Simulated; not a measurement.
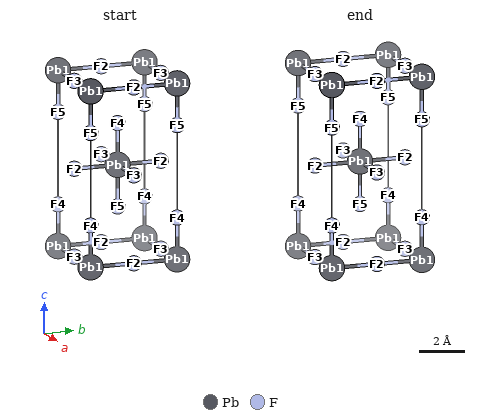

The structure of crystalline PbF4 (a generated structure, set up in I4/mmm) (coarse preliminary run) before (left) and after (right) a relaxation, at one scale.

A ball-and-stick model of the conventional cell (2 times the calculation's cell), seen slightly off an axis. Lengths and directions refer to the drawn axes.

Computed with DFT PBE, scalar-relativistic, plane waves, PAW. (plane-wave cutoff 420 eV; k-point mesh 6 × 6 × 6; occupations gaussian; smearing width 0.1 eV; no spin polarisation; cell and atoms relaxed; force threshold 0.05 eV/Å; at most 80 steps)

What changed between the two?

Answer. The largest moves relative to the cell, 0.040 Å, are those of F4 and F5. F5 goes along +c. Pb stays in place. The drawn cell changes as follows: a = b 4.194 → 4.366 Å (+4.1 %), c 8.233 → 8.569 Å (+4.1 %); the volume changes by +12.8 %. Among the contacts that change: Pb1–F2 2.097 → 2.183 Å, Pb1–F4 1.951 → 1.990 Å. The space group stays I4/mmm (No. 139). After 2 accepted moves (4 points after the start) the energy has fallen by 52.6 meV per atom. The largest force component goes from 0.97 to 0.02 eV/Å. The pressure goes from 11.05 to 0.43 GPa. The SCF was repeated twice at an unchanged geometry on a basis and grid sized afresh for the cell, which shifted the energy by 12.1 meV per atom at most.

Timing: the PBE cell relaxation behind this (5 atoms in its input) took 5.8 s of wall time on 4 threads of Arm Neoverse V1, with a peak memory of 0.42 GiB. The command was `dft run input.yaml --threads 4 --pin off --max-ram 10240MiB --backend cpu --events-out ev --progress --plain --runs-dir out`. The host was shared with other jobs. The program was a development build.
